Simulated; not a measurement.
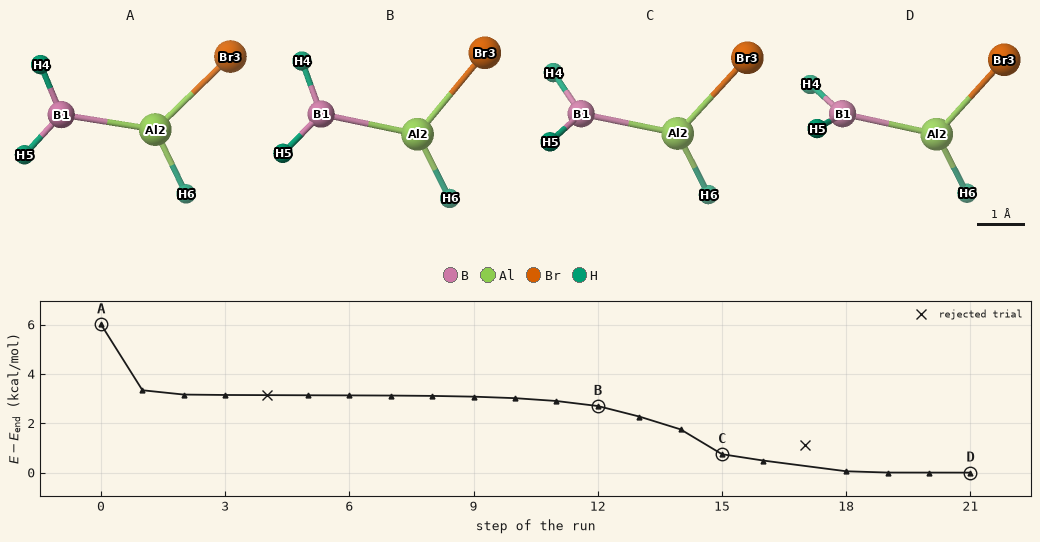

Frames of a relaxation of AlBH3Br, marked on the history of the run. The picture is a ball-and-stick view, seen face on.

The run was meant to prepare an end point of a later path (torsion) calculation, from a guessed geometry; whether the relaxed structure still is that end point isn't judged here.

Method: RKS PBE/def2-SVP.

Input file:
```yaml
crystal:
  periodic: [false, false, false]
  atoms:
    - { symbol: B, position_ang: [-0.73271, 0.30458, -0.90353] }
    - { symbol: Al, position_ang: [0.5487, -0.06186, 0.68407] }
    - { symbol: Br, position_ang: [1.22101, -2.09057, 1.43369] }
    - { symbol: H, position_ang: [-1.2134, -0.56878, -1.53473] }
    - { symbol: H, position_ang: [-1.03903, 1.38673, -1.24803] }
    - { symbol: H, position_ang: [1.21542, 1.02991, 1.56854] }
basis:
  gaussian: { orbitals: def2-SVP }
hamiltonian:
  xc: pbe
relax:
  f_tol: 0.015
  max_steps: 40
output:
  orbitals: {}
```

Command:
```bash
dft run input.yaml --threads 1 --pin off --max-ram 2048MiB --backend cpu --events-out ev --progress --plain --runs-dir out
```

Q: Describe the path.

A: Over 19 accepted moves (21 points after the start) the energy falls by 6.00 kcal/mol. The largest force component goes from 1 to 0.0013 eV/Å. The line search rejected the trial steps at points 4, 17 of the run, counted from 0. The forces were under the threshold at step 5 (counted from 0), but the run went on from there. H5 moves most after the best rigid fit: 1.21 Å. Largest moves by element: H 1.21 Å, Br 0.65 Å, Al 0.16 Å, B 0.04 Å. Among the contacts that change: Al2–H6 1.555 → 1.600 Å, B1–Al2 2.073 → 2.117 Å, B1–H4 1.180 → 1.220 Å, Al2–Br3 2.265 → 2.292 Å. Bond angles that change, for instance: B1–Al2–Br3 126.5° → 113.9°, Br3–Al2–H6 108.3° → 116.2°, B1–Al2–H6 125.2° → 129.9°. Among other motions, groups turn about B1–Al2 by about 90°. The run took 58 s on 1 thread of Intel(R) Xeon(R) Processor @ 2.70GHz (shared host), peak memory 0.15 GiB. From step 0 to 12: H5 moves most (0.34 Å), energy −3.30 kcal/mol. From step 12 to 15: H atoms move most (0.55 Å), energy −1.95 kcal/mol. From step 15 to 21: H5 moves most (0.34 Å), energy −0.75 kcal/mol.

| step | E − E(0), kcal/mol | largest force component, eV/Å | note |
| --- | --- | --- | --- |
| 0 | 0.00 | 1.0061 |  |
| 1 | -2.67 | 0.2934 |  |
| 2 | -2.84 | 0.0265 |  |
| 3 | -2.86 | 0.0289 |  |
| 4 | -2.85 | 0.0736 | rejected |
| 5 | -2.87 | 0.0078 |  |
| 6 | -2.87 | 0.0067 |  |
| 7 | -2.88 | 0.0138 |  |
| 8 | -2.89 | 0.0253 |  |
| 9 | -2.92 | 0.0452 |  |
| 10 | -2.99 | 0.0795 |  |
| 11 | -3.10 | 0.1384 |  |
| 12 | -3.30 | 0.2085 |  |
| 13 | -3.73 | 0.4941 |  |
| 14 | -4.25 | 0.5765 |  |
| 15 | -5.26 | 0.1476 |  |
| 16 | -5.51 | 0.2836 |  |
| 17 | -4.90 | 0.8682 | rejected |
| 18 | -5.95 | 0.1634 |  |
| 19 | -6.00 | 0.0155 |  |
| 20 | -6.00 | 0.0263 |  |
| 21 | -6.00 | 0.0013 |  |
